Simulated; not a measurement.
Input file:

```
crystal:
  periodic: [false, false, false]
  atoms:
    - {symbol: Si, position_ang: [-1.113220, -1.216277, 0.062944]}
    - {symbol: Si, position_ang: [1.371597, 0.869467, 0.292916]}
    - {symbol: Si, position_ang: [0.603636, -0.561624, -1.427771]}
    - {symbol: Si, position_ang: [-0.861602, 0.908024, 1.073926]}
    - {symbol: H, position_ang: [-1.143273, 1.081916, 2.532001]}
    - {symbol: H, position_ang: [1.519453, -1.588890, -2.012651]}
    - {symbol: H, position_ang: [2.219505, 0.085531, 1.248350]}
    - {symbol: H, position_ang: [-0.587570, -2.272121, 0.987792]}
    - {symbol: H, position_ang: [2.065312, 2.148513, -0.051788]}
    - {symbol: H, position_ang: [-1.640504, 1.922676, 0.292663]}
    - {symbol: H, position_ang: [0.012033, 0.263111, -2.530490]}
    - {symbol: H, position_ang: [-2.445346, -1.640325, -0.467891]}
basis:
  gaussian: {orbitals: def2-TZVP, initial_orbitals: start.molden}
hamiltonian: {xc: pbe0, dispersion: d4}
scf: {omitted_lower_state_checks: [starts]}
output: {orbitals: {seedname: orbitals}}
```

Command:

```sh
dft run in.yaml --threads 4 --pin off --events-out ev --progress --plain --max-ram 3916MiB
```

Geometry: r2SCAN-D4/def2-SVP.

Computed with an electronic-structure code, RKS PBE0-D4/def2-TZVP.

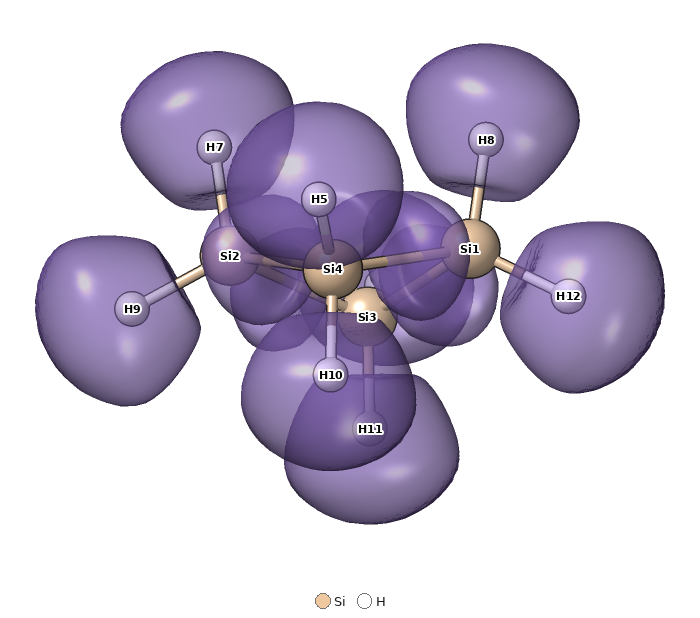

H8Si4. Isosurface of the ELF at 0.75 (purple), seen from one side. Only the valence region is drawn (cores and ρ < 0.01 e/Å³ removed).

> What do the ELF domains correspond to?

The surface consists of four regions between bonded Si–Si atoms (shared pairs) and eight regions around hydrogen nuclei.

Values along some short contacts:
Si–Si (2.37 Å): the ELF peaks at about 0.95 between the atoms, as expected for a covalent bond. Si–H (1.50 Å): the ELF climbs to about 1 towards the hydrogen, as it does in any bond to H.

Run time: the PBE0-D4/def2-TZVP single point behind this (12 atoms in its input) needed 2.9 s of wall time on 4 threads of Arm Neoverse V1. The host was shared with other jobs. The program was a development build.
